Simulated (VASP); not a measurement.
# CdF2: what each functional gives, and what it costs, part 2 of 7

How does the gap of CdF2 depend on the functional? LASPH is on for some levels and off for others; the table marks which. The start is a cell from a database of measured crystal structures.

VASP 6.6.1, plane waves and PAW; the level of theory is named at each step.

Still holding for the runs below: Spin-orbit coupling is off here; it would split degenerate levels.

So far, least gap on mesh and path (eV): step 2 (bands, level LDA, k 5×5×5) 2.80; step 3 (bands, level PBE, k 5×5×5) 3.07.

## (4) Bands with r2SCAN, k 5×5×5

This step: r2SCAN; plane waves and PAW (Cd, F) (VASP 6.6.1).

r2SCAN adds the kinetic-energy density, costs more than a GGA and is run with LASPH.

Input file INCAR:

```
SYSTEM = CdF2
PREC = Accurate
ENCUT = 520
EDIFF = 1E-06
NELM = 100
ISMEAR = 0
SIGMA = 0.02
LREAL = .FALSE.
ALGO = Normal
METAGGA = R2SCAN
LASPH = .TRUE.
NBANDS = 26
LORBIT = 11
LWAVE = .FALSE.
LCHARG = .FALSE.
KPAR = 4
```

Input file POSCAR:

```
CdF2
1.0
    0.0000000000      2.6940000000      2.6940000000
    2.6940000000      0.0000000000      2.6940000000
    2.6940000000      2.6940000000      0.0000000000
Cd F
1 2
Direct
    0.0000000000      0.0000000000      0.0000000000
    0.2500000000      0.2500000000      0.2500000000
    0.7500000000      0.7500000000      0.7500000000
```

Input file KPOINTS:

```
Automatic mesh
0
Gamma
5 5 5
0 0 0
```

Input file KPOINTS_OPT:

```
Line mode
16
Line-mode
Reciprocal
  0.00000000   0.00000000   0.00000000 GAMMA
  0.50000000   0.00000000   0.50000000 X

  0.50000000   0.00000000   0.50000000 X
  0.50000000   0.25000000   0.75000000 W

  0.50000000   0.25000000   0.75000000 W
  0.37500000   0.37500000   0.75000000 K

  0.37500000   0.37500000   0.75000000 K
  0.00000000   0.00000000   0.00000000 GAMMA

  0.00000000   0.00000000   0.00000000 GAMMA
  0.50000000   0.50000000   0.50000000 L

  0.50000000   0.50000000   0.50000000 L
  0.62500000   0.25000000   0.62500000 U

  0.62500000   0.25000000   0.62500000 U
  0.50000000   0.25000000   0.75000000 W

  0.50000000   0.25000000   0.75000000 W
  0.50000000   0.50000000   0.50000000 L

  0.50000000   0.50000000   0.50000000 L
  0.37500000   0.37500000   0.75000000 K

  0.62500000   0.25000000   0.62500000 U
  0.50000000   0.00000000   0.50000000 X
```

Potentials, in the order of the species: Cd and F (PBE family, release 64).

On the command line:

```console
$ mpirun -np 4 vasp_std
```

Numbers of over 12 decimals in the logs are rounded to 6 here.

The log of the run:

```text
[banner, memory and clock lines left out]
running    4 mpi-ranks, on    1 nodes
[...]
[... a notice as in an earlier step ...]

 LDA part: xc-table for (None), standard interpolation
 POSCAR, INCAR and KPOINTS ok, starting setup
[...]
entering main loop
       N       E                     dE             d eps       ncg     rms          rms(c)
DAV:   1     0.170553101490E+03    0.17055E+03   -0.15090E+04   552   0.103E+03
DAV:   2    -0.346994740994E+02   -0.20525E+03   -0.19184E+03   606   0.294E+02
DAV:   3    -0.431072728376E+02   -0.84078E+01   -0.83815E+01   582   0.631E+01
DAV:   4    -0.431402075432E+02   -0.32935E-01   -0.32933E-01   566   0.404E+00
[...]
DAV:  14    -0.337193597171E+02    0.48547E-05   -0.32129E-05   550   0.444E-02    0.125E-02
DAV:  15    -0.337193586386E+02    0.10785E-05   -0.85311E-07   382   0.673E-03    0.680E-03
DAV:  16    -0.337193583401E+02    0.29851E-06   -0.66761E-07   308   0.624E-03
   1 F= -.33719358E+02 E0= -.33719358E+02  d E =-.318292E-29
 Start KPOINTS_OPT (optional k-point list driver)
k-point batch [1-10\160]
       N       E                     dE             ncg
DAV:   1     0.197473343989E+03   -0.22800E+04      536
DAV:   2    -0.187305014897E+04   -0.20705E+04      630
DAV:   3    -0.196161452088E+04   -0.88564E+02      554
DAV:   4    -0.196197245723E+04   -0.35794E+00      526
DAV:   5    -0.196197358636E+04   -0.11291E-02      532
DAV:   6    -0.196197359223E+04   -0.58737E-05      520
DAV:   7    -0.196197359227E+04   -0.35258E-07      380
[...]
k-point batch [151-160\160]
       N       E                     dE             ncg
DAV:   1     0.663038130221E+02   -0.10012E+05      552
DAV:   2    -0.191977939410E+04   -0.19861E+04      570
DAV:   3    -0.199603739263E+04   -0.76258E+02      670
DAV:   4    -0.199632126240E+04   -0.28387E+00      624
DAV:   5    -0.199632214130E+04   -0.87890E-03      652
DAV:   6    -0.199632214566E+04   -0.43652E-05      640
DAV:   7    -0.199632214569E+04   -0.27325E-07      472
```

It took 2.4 min on 4 MPI ranks of AMD EPYC 7R43, shared host; peak memory 0.57 GiB; 9.5 min of CPU time.

From OUTCAR (step 4):

```text
  Total        0.2458646      0.2458646      0.2458646     -0.0000000      0.0000000      0.0000000
  in kB       10.0735785     10.0735785     10.0735785     -0.0000000      0.0000000      0.0000000
  external PRESSURE =      10.0735785 kB  Pullay stress =       0.0000000 kB

 POSITION                                       TOTAL-FORCE (eV/Angst)
 -----------------------------------------------------------------------------------
      0.00000      0.00000      0.00000         0.000000      0.000000      0.000000
      1.34700      1.34700      1.34700         0.000000      0.000000      0.000000
      4.04100      4.04100      4.04100        -0.000000     -0.000000     -0.000000
 -----------------------------------------------------------------------------------
    total drift:                                0.000000      0.000000      0.000000

  FREE ENERGIE OF THE ION-ELECTRON SYSTEM (eV)
  ---------------------------------------------------
  free  energy   TOTEN  =       -33.7193583401 eV

  energy  without entropy=      -33.7193583401  energy(sigma->0) =      -33.71935834

[... 2 parts as in an earlier step ...]

[... 1 further part left out ...]
[key lines of the parts left out:]
E-fermi :  -1.7940
```

The PAW data sets were made with PBE, which is usual practice but a small mismatch for other functionals.

Electronic bands along the path, in eV, zero at the valence-band top; v1 is the highest filled band, c1 the lowest empty one:

```
    point     v4     v3     v2     v1    c1     c2
        Γ  -0.99  -0.50  -0.50  -0.50  3.75  13.61
        X  -2.97  -0.51  -0.09  -0.09  8.88  10.55
        W  -1.53  -1.53  -0.61   0.00  8.94  11.87
        K  -2.32  -0.96  -0.35  -0.20  8.82  11.58
        Γ  -0.99  -0.50  -0.50  -0.50  3.75  13.61
        L  -1.85  -1.85  -0.40  -0.40  7.99   9.70
        U  -2.32  -0.96  -0.35  -0.20  8.82  11.58
        W  -1.53  -1.53  -0.61   0.00  8.94  11.87
        L  -1.85  -1.85  -0.40  -0.40  7.99   9.70
        K  -2.32  -0.96  -0.35  -0.20  8.82  11.58
jump to U  -2.32  -0.96  -0.35  -0.20  8.82  11.58
        X  -2.97  -0.51  -0.09  -0.09  8.88  10.55
```

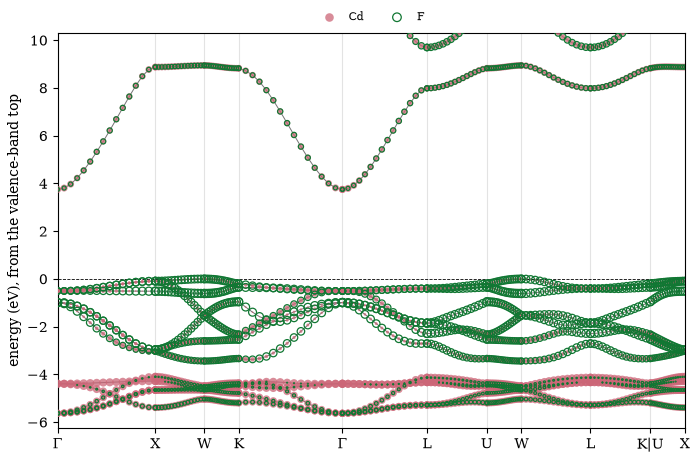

Electronic bands along the path; dots are coloured as in the legend, and their area grows with the weight.

The gap is 3.75 eV, indirect, from W to Γ. Against LDA that is +0.95 eV; this run took 4.9 times the core time.

## (5) Bands with TB-mBJ, k 5×5×5

This step: TB-mBJ; plane waves and PAW (Cd, F) (VASP 6.6.1).

TB-mBJ is a local potential fitted to gaps: it costs far less than a hybrid but gives no energy.

INCAR: that of step 4 with these lines changed.

```diff
@@ -4,3 +4,3 @@
 EDIFF = 1E-06
-NELM = 100
+NELM = 150
 ISMEAR = 0
@@ -9,3 +9,3 @@
 ALGO = Normal
-METAGGA = R2SCAN
+METAGGA = MBJ
 LASPH = .TRUE.
```

POSCAR is that of step 4.

KPOINTS is that of step 4.

KPOINTS_OPT is that of step 4.

On the command line:

```console
$ mpirun -np 4 vasp_std
```

The log of the run:

```text
[... set-up lines as in an earlier step ...]
 entering main loop
       N       E                     dE             d eps       ncg     rms          rms(c)
DAV:   1     0.496866363364E+03    0.49687E+03   -0.14645E+04   544   0.101E+03
DAV:   2     0.297103831641E+03   -0.19976E+03   -0.18638E+03   608   0.286E+02
DAV:   3     0.288710773775E+03   -0.83931E+01   -0.83640E+01   588   0.617E+01
DAV:   4     0.288674832706E+03   -0.35941E-01   -0.35939E-01   572   0.415E+00
[...]
DAV:  51     0.293548829633E+03   -0.18758E-05   -0.16830E-12   266   0.128E-05    0.364E-07
DAV:  52     0.293548830896E+03    0.12631E-05    0.14133E-12   266   0.636E-06    0.176E-06
DAV:  53     0.293548831332E+03    0.43571E-06    0.35938E-12   266   0.388E-06
   1 F= 0.29354883E+03 E0= 0.29354883E+03  d E =-.307646E-48
 Start KPOINTS_OPT (optional k-point list driver)
k-point batch [1-10\160]
       N       E                     dE             ncg
DAV:   1     0.925767861268E+03   -0.15517E+04      528
DAV:   2    -0.122737851460E+04   -0.21531E+04      616
DAV:   3    -0.131450891763E+04   -0.87130E+02      556
DAV:   4    -0.131494509698E+04   -0.43618E+00      536
DAV:   5    -0.131494774145E+04   -0.26445E-02      542
DAV:   6    -0.131494776655E+04   -0.25101E-04      536
DAV:   7    -0.131494776683E+04   -0.27102E-06      416
[...]
k-point batch [151-160\160]
       N       E                     dE             ncg
DAV:   1     0.786609056188E+03   -0.92921E+04      544
DAV:   2    -0.126160943562E+04   -0.20482E+04      594
DAV:   3    -0.133828194885E+04   -0.76673E+02      632
DAV:   4    -0.133865219044E+04   -0.37024E+00      640
DAV:   5    -0.133865447753E+04   -0.22871E-02      648
DAV:   6    -0.133865450012E+04   -0.22585E-04      648
DAV:   7    -0.133865450037E+04   -0.25611E-06      480
```

Wall time 73 s (4 MPI ranks); peak memory 0.51 GiB; 4.8 min of CPU time.

Parts of OUTCAR (step 5):

```text
  Total     -100.4037323   -100.4037323   -100.4037323      0.0000000      0.0000000      0.0000000
  in kB    -4113.7478633  -4113.7478633  -4113.7478633      0.0000000      0.0000000      0.0000000
  external PRESSURE =   -4113.7478633 kB  Pullay stress =       0.0000000 kB

 POSITION                                       TOTAL-FORCE (eV/Angst)
 -----------------------------------------------------------------------------------
      0.00000      0.00000      0.00000        -0.000000      0.000000     -0.000000
      1.34700      1.34700      1.34700        -0.000000      0.000000     -0.000000
      4.04100      4.04100      4.04100         0.000000     -0.000000      0.000000
 -----------------------------------------------------------------------------------
    total drift:                                0.000000      0.000000      0.000000

  FREE ENERGIE OF THE ION-ELECTRON SYSTEM (eV)
  ---------------------------------------------------
  free  energy   TOTEN  =       293.5488313320 eV

  energy  without entropy=      293.5488313320  energy(sigma->0) =      293.54883133

[... 2 parts as in an earlier step ...]

[... 1 further part left out ...]
[key lines of the parts left out:]
E-fermi :   0.5258
```

This functional is a potential without an energy, so its energies, forces and stress mean nothing and are not read.

The electronic bands at the labelled points (eV, zero at the valence-band top; v1 is the highest filled band, c1 the lowest empty one):

```
    point     v4     v3     v2     v1     c1     c2
        Γ  -0.86  -0.42  -0.42  -0.42   6.62  16.57
        X  -2.43  -0.49  -0.07  -0.07  11.34  13.12
        W  -1.23  -1.23  -0.57   0.00  11.37  15.10
        K  -1.88  -0.81  -0.31  -0.16  11.26  14.16
        Γ  -0.86  -0.42  -0.42  -0.42   6.62  16.57
        L  -1.57  -1.57  -0.32  -0.32  10.34  12.77
        U  -1.88  -0.81  -0.31  -0.16  11.26  14.16
        W  -1.23  -1.23  -0.57   0.00  11.37  15.10
        L  -1.57  -1.57  -0.32  -0.32  10.34  12.77
        K  -1.88  -0.81  -0.31  -0.16  11.26  14.16
jump to U  -1.88  -0.81  -0.31  -0.16  11.26  14.16
        X  -2.43  -0.49  -0.07  -0.07  11.34  13.12
```

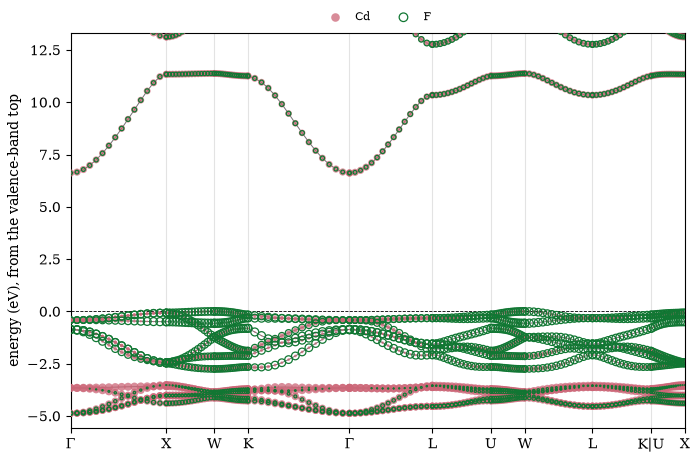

Electronic bands along the path; dots are coloured as in the legend, and their area grows with the weight.

The gap is 6.62 eV, indirect, from W to Γ. Against LDA that is +3.82 eV; this run took 2.5 times the core time.

## (6) Bands with SCAN, k 5×5×5

This step: SCAN; plane waves and PAW (Cd, F) (VASP 6.6.1).

SCAN adds the kinetic-energy density; it is numerically more delicate than r2SCAN.

INCAR: that of step 5 with these lines changed.

```diff
@@ -4,3 +4,3 @@
 EDIFF = 1E-06
-NELM = 150
+NELM = 100
 ISMEAR = 0
@@ -9,3 +9,3 @@
 ALGO = Normal
-METAGGA = MBJ
+METAGGA = SCAN
 LASPH = .TRUE.
```

POSCAR is that of step 5.

KPOINTS is that of step 5.

KPOINTS_OPT is that of step 5.

On the command line:

```console
$ mpirun -np 4 vasp_std
```

The log of the run:

```text
[... set-up lines as in an earlier step ...]
 entering main loop
       N       E                     dE             d eps       ncg     rms          rms(c)
DAV:   1     0.154097055663E+03    0.15410E+03   -0.15194E+04   560   0.103E+03
DAV:   2    -0.461768318053E+02   -0.20027E+03   -0.18879E+03   614   0.293E+02
DAV:   3    -0.540069346580E+02   -0.78301E+01   -0.78057E+01   572   0.607E+01
DAV:   4    -0.540342992310E+02   -0.27365E-01   -0.27363E-01   572   0.373E+00
[...]
DAV:  16    -0.447098352692E+02    0.41279E-05   -0.96341E-07   298   0.735E-03    0.818E-04
DAV:  17    -0.447098332532E+02    0.20159E-05   -0.52870E-08   308   0.223E-03    0.943E-04
DAV:  18    -0.447098330226E+02    0.23068E-06   -0.25298E-09   292   0.536E-04
   1 F= -.44709833E+02 E0= -.44709833E+02  d E =-.151573E-70
 Start KPOINTS_OPT (optional k-point list driver)
k-point batch [1-10\160]
       N       E                     dE             ncg
DAV:   1     0.181842776244E+03   -0.22957E+04      536
DAV:   2    -0.188672858480E+04   -0.20686E+04      630
DAV:   3    -0.197493907634E+04   -0.88210E+02      546
DAV:   4    -0.197527161404E+04   -0.33254E+00      526
DAV:   5    -0.197527251796E+04   -0.90392E-03      530
DAV:   6    -0.197527252218E+04   -0.42248E-05      522
DAV:   7    -0.197527252221E+04   -0.27151E-07      370
[...]
k-point batch [151-160\160]
       N       E                     dE             ncg
DAV:   1     0.507487464309E+02   -0.10028E+05      552
DAV:   2    -0.193392266634E+04   -0.19847E+04      570
DAV:   3    -0.200976910841E+04   -0.75846E+02      670
DAV:   4    -0.201002996029E+04   -0.26085E+00      624
DAV:   5    -0.201003066245E+04   -0.70216E-03      644
DAV:   6    -0.201003066559E+04   -0.31479E-05      608
DAV:   7    -0.201003066562E+04   -0.24954E-07      470
```

It took 2.5 min on 4 MPI ranks; peak memory 0.54 GiB; 10 min of CPU time.

From OUTCAR (step 6):

```text
  Total        0.0133890      0.0133890      0.0133890     -0.0000000     -0.0000000      0.0000000
  in kB        0.5485750      0.5485750      0.5485750     -0.0000000     -0.0000000      0.0000000
  external PRESSURE =       0.5485750 kB  Pullay stress =       0.0000000 kB

 POSITION                                       TOTAL-FORCE (eV/Angst)
 -----------------------------------------------------------------------------------
      0.00000      0.00000      0.00000        -0.000000     -0.000000     -0.000000
      1.34700      1.34700      1.34700        -0.000000     -0.000000      0.000000
      4.04100      4.04100      4.04100         0.000000      0.000000     -0.000000
 -----------------------------------------------------------------------------------
    total drift:                                0.000000      0.000000      0.000000

  FREE ENERGIE OF THE ION-ELECTRON SYSTEM (eV)
  ---------------------------------------------------
  free  energy   TOTEN  =       -44.7098330226 eV

  energy  without entropy=      -44.7098330226  energy(sigma->0) =      -44.70983302

[... 2 parts as in an earlier step ...]

[... 1 further part left out ...]
[key lines of the parts left out:]
E-fermi :  -1.7430
```

Electronic bands along the path, in eV, zero at the valence-band top; v1 is the highest filled band, c1 the lowest empty one:

```
    point     v4     v3     v2     v1    c1     c2
        Γ  -0.99  -0.50  -0.50  -0.50  3.64  13.47
        X  -2.98  -0.52  -0.09  -0.09  8.76  10.43
        W  -1.53  -1.53  -0.61   0.00  8.83  11.79
        K  -2.32  -0.96  -0.35  -0.20  8.71  11.50
        Γ  -0.99  -0.50  -0.50  -0.50  3.64  13.47
        L  -1.86  -1.86  -0.40  -0.40  7.88   9.60
        U  -2.32  -0.96  -0.35  -0.20  8.71  11.50
        W  -1.53  -1.53  -0.61   0.00  8.83  11.79
        L  -1.86  -1.86  -0.40  -0.40  7.88   9.60
        K  -2.32  -0.96  -0.35  -0.20  8.71  11.50
jump to U  -2.32  -0.96  -0.35  -0.20  8.71  11.50
        X  -2.98  -0.52  -0.09  -0.09  8.76  10.43
```

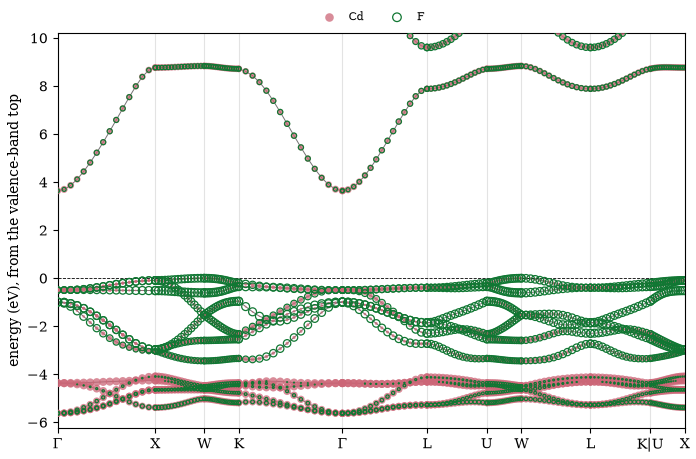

Electronic bands along the path; dots are coloured as in the legend, and their area grows with the weight.

The gap is 3.64 eV, indirect, from W to Γ. Against LDA that is +0.84 eV; this run took 5.2 times the core time.

## (7) Bands with TPSS, k 5×5×5

This step: TPSS; plane waves and PAW (Cd, F) (VASP 6.6.1).

TPSS is an older meta-GGA.

INCAR: that of step 6 with these lines changed.

```diff
@@ -9,3 +9,3 @@
 ALGO = Normal
-METAGGA = SCAN
+METAGGA = TPSS
 LASPH = .TRUE.
```

POSCAR is that of step 6.

KPOINTS is that of step 6.

KPOINTS_OPT is that of step 6.

On the command line:

```console
$ mpirun -np 4 vasp_std
```

The log of the run:

```text
[... set-up lines as in an earlier step ...]
 entering main loop
       N       E                     dE             d eps       ncg     rms          rms(c)
DAV:   1     0.207823589319E+03    0.20782E+03   -0.14801E+04   560   0.102E+03
DAV:   2     0.367771456720E+01   -0.20415E+03   -0.19290E+03   584   0.313E+02
DAV:   3    -0.493864467965E+01   -0.86164E+01   -0.85844E+01   604   0.674E+01
DAV:   4    -0.497086235119E+01   -0.32218E-01   -0.32215E-01   582   0.414E+00
[...]
DAV:  15    -0.245030533441E+02    0.29334E-04   -0.11249E-04   544   0.144E-01    0.131E-02
DAV:  16    -0.245030608611E+02   -0.75170E-05   -0.33789E-05   534   0.437E-02    0.355E-03
DAV:  17    -0.245030613592E+02   -0.49811E-06   -0.12841E-06   512   0.779E-03
   1 F= -.24503061E+02 E0= -.24503061E+02  d E =-.190035E-24
 Start KPOINTS_OPT (optional k-point list driver)
k-point batch [1-10\160]
       N       E                     dE             ncg
DAV:   1     0.297517210021E+03   -0.21800E+04      536
DAV:   2    -0.173918135662E+04   -0.20367E+04      630
DAV:   3    -0.182617228264E+04   -0.86991E+02      548
DAV:   4    -0.182654166168E+04   -0.36938E+00      526
DAV:   5    -0.182654284190E+04   -0.11802E-02      530
DAV:   6    -0.182654284794E+04   -0.60324E-05      538
DAV:   7    -0.182654284797E+04   -0.35126E-07      370
[...]
k-point batch [151-160\160]
       N       E                     dE             ncg
DAV:   1     0.171952133762E+03   -0.99067E+04      552
DAV:   2    -0.178604654008E+04   -0.19580E+04      570
DAV:   3    -0.186138968200E+04   -0.75343E+02      662
DAV:   4    -0.186168826737E+04   -0.29859E+00      624
DAV:   5    -0.186168920911E+04   -0.94173E-03      670
DAV:   6    -0.186168921368E+04   -0.45752E-05      624
DAV:   7    -0.186168921371E+04   -0.31914E-07      504
```

The job ended after 2.6 min (4 MPI ranks; peak memory 0.54 GiB).

Parts of OUTCAR (step 7):

```text
  Total        0.7846228      0.7846228      0.7846228     -0.0000000     -0.0000000      0.0000000
  in kB       32.1476131     32.1476131     32.1476131     -0.0000000     -0.0000000      0.0000000
  external PRESSURE =      32.1476131 kB  Pullay stress =       0.0000000 kB

 POSITION                                       TOTAL-FORCE (eV/Angst)
 -----------------------------------------------------------------------------------
      0.00000      0.00000      0.00000         0.000000      0.000000      0.000000
      1.34700      1.34700      1.34700         0.000000      0.000000     -0.000000
      4.04100      4.04100      4.04100        -0.000000     -0.000000      0.000000
 -----------------------------------------------------------------------------------
    total drift:                               -0.000000     -0.000000      0.000000

  FREE ENERGIE OF THE ION-ELECTRON SYSTEM (eV)
  ---------------------------------------------------
  free  energy   TOTEN  =       -24.5030613592 eV

  energy  without entropy=      -24.5030613592  energy(sigma->0) =      -24.50306136

[... 2 parts as in an earlier step ...]

[... 1 further part left out ...]
[key lines of the parts left out:]
E-fermi :  -1.4074
```

At this level the cell is under a pressure of 3.2 GPa, so at these settings it is away from equilibrium.

The electronic bands at the labelled points (eV, zero at the valence-band top; v1 is the highest filled band, c1 the lowest empty one):

```
    point     v4     v3     v2     v1    c1     c2
        Γ  -1.00  -0.47  -0.47  -0.47  3.34  13.06
        X  -3.00  -0.53  -0.09  -0.09  8.33   9.92
        W  -1.54  -1.54  -0.62   0.00  8.40  11.98
        K  -2.30  -0.97  -0.36  -0.20  8.28  11.02
        Γ  -1.00  -0.47  -0.47  -0.47  3.34  13.06
        L  -1.88  -1.88  -0.38  -0.38  7.47   9.56
        U  -2.30  -0.97  -0.36  -0.20  8.28  11.02
        W  -1.54  -1.54  -0.62   0.00  8.40  11.98
        L  -1.88  -1.88  -0.38  -0.38  7.47   9.56
        K  -2.30  -0.97  -0.36  -0.20  8.28  11.02
jump to U  -2.30  -0.97  -0.36  -0.20  8.28  11.02
        X  -3.00  -0.53  -0.09  -0.09  8.33   9.92
```

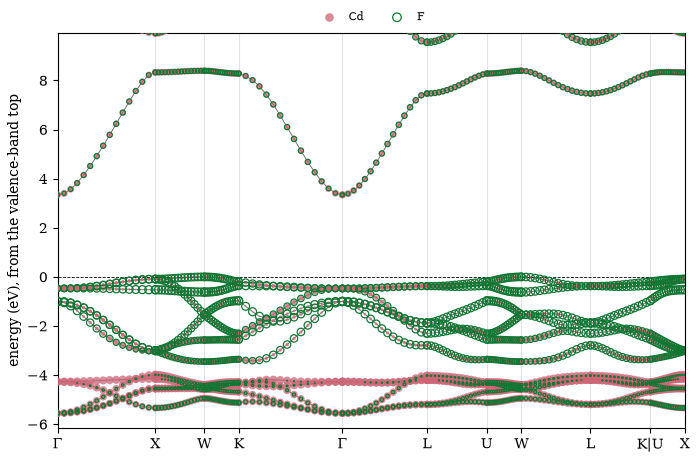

Electronic bands along the path; dots are coloured as in the legend, and their area grows with the weight.

The gap is 3.34 eV, indirect, from W to Γ. Against LDA that is +0.55 eV; this run took 5.5 times the core time.

(Part 2 of 7 ends here.)

[Lines on the potential files, build, host, timing and source positions are cut from VASP's logs without a mark.]

[Logs are printed without paths, hosts, clocks, repeated set-up lines and the standing remarks that a program may print on its own settings, such as how far it seeks lower states.]

[Hosts, paths, dates, database ids (printed as entryN), source tags and the programs' standing remarks are cut or masked in the printed files.]

[A measured line is paired with the nearest computed mode of its activity, which favours agreement.]

[In band tables of VASP the shares of atoms and orbitals are scaled to a sum of 1 inside the atoms' spheres.]
